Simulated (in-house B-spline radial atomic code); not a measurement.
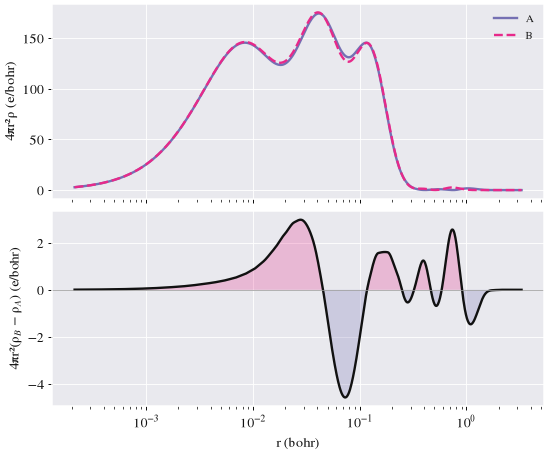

Pu⁶⁶⁺ (Z = 94, 28 electrons) was computed in two configurations: [Ar] 3d9 6s1 (open shells shared over both j by 2j + 1); [Ne] 3s2 3p5 3d10 7g1 (open shells shared over both j by 2j + 1). Level of theory: Dirac-Hartree-Fock, average of configuration, Fermi nucleus, basis-set limit. Computed with an in-house B-spline radial code.

The plot shows both radial densities and the radial density of run B less that of run A; on the logarithmic r axis, areas aren't charges.

### Assign A and B and describe the change of the density.

A is [Ne] 3s2 3p5 3d10 7g1 (open shells shared over both j by 2j + 1); B is [Ar] 3d9 6s1 (open shells shared over both j by 2j + 1). B holds 0.82 electrons more than A where the difference is positive (most at r = 0.028 bohr) and 0.82 electrons fewer where it is negative (most at r = 0.073 bohr), with no net change. The energy of B less that of A is −1785 eV.

Of two timed runs behind this, the shorter took 0.42 s of wall time and the longer 0.57 s, on one thread (processor not recorded).
